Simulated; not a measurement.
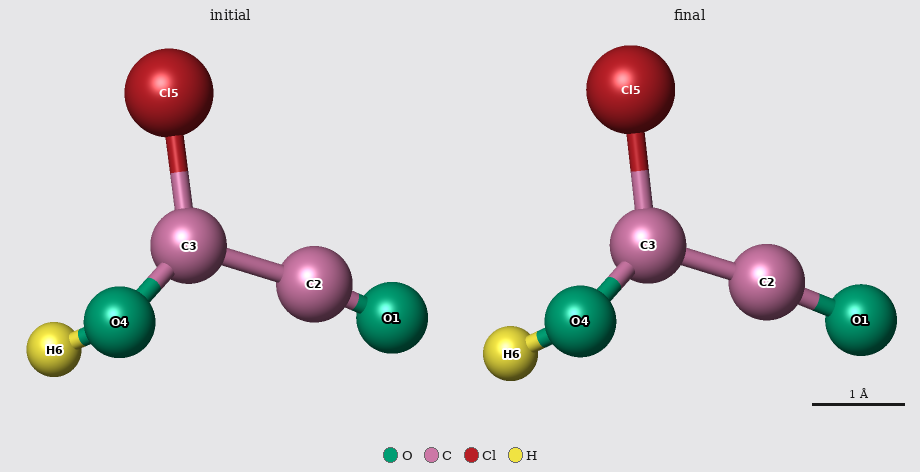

The structure of C$_{2}$HClO$_{2}$ before (left) and after (right) a relaxation, at one scale.

The picture is a ball-and-stick view, seen at a tilt.

Method: UKS PBEsol/aug-cc-pVTZ.

Input
```yaml
crystal:
  periodic: [false, false, false]
  atoms:
    - {symbol: O, position_ang: [0.626298, -2.187205, -0.012779]}
    - {symbol: C, position_ang: [0.414821, -1.217329, -0.137741]}
    - {symbol: C, position_ang: [-0.039316, 0.215805, -0.170350]}
    - {symbol: O, position_ang: [0.235850, 0.997904, 0.819864]}
    - {symbol: Cl, position_ang: [-0.525074, 0.701503, -1.702207]}
    - {symbol: H, position_ang: [-0.470767, 1.238848, 1.324551]}
basis:
  gaussian: {orbitals: aug-cc-pVTZ}
magnetization: {spin_polarized: true, initial_magnetization: 0}
hamiltonian: {xc: {name: PBEsol}, pseudopotentials: {relativity: none}}
scf: {lower_state_search: full}
relax: {f_tol: 0.0001, max_steps: 2}
```

Command:
```bash
dft run in.yaml --threads 2 --pin off --events-out ev --progress --plain --max-ram 4352MiB
```

> Describe what moved and what it gained.

The relaxation stopped without meeting its thresholds, so the last structure isn't shown to be converged. The input was poor on purpose: steps. Over 1 geometry step the energy falls by 63.9 kcal/mol. Largest force component: 33 eV/Å at the start, 4 eV/Å at the end. O1 moves most after the best rigid fit: 0.10 Å. Largest moves by element: O 0.10 Å, C 0.09 Å, H 0.06 Å, Cl 0.05 Å. Some distances before and after: O1–C2 1.000 → 1.184 Å, C2–C3 1.504 → 1.400 Å, O4–H6 0.901 → 0.958 Å, C3–O4 1.291 → 1.332 Å. Among the angles between lasting bonds that change: O4–C3–Cl5 125.9° → 122.9°. The run took 13 s on 2 threads of Arm Neoverse V2, with other jobs on the host.
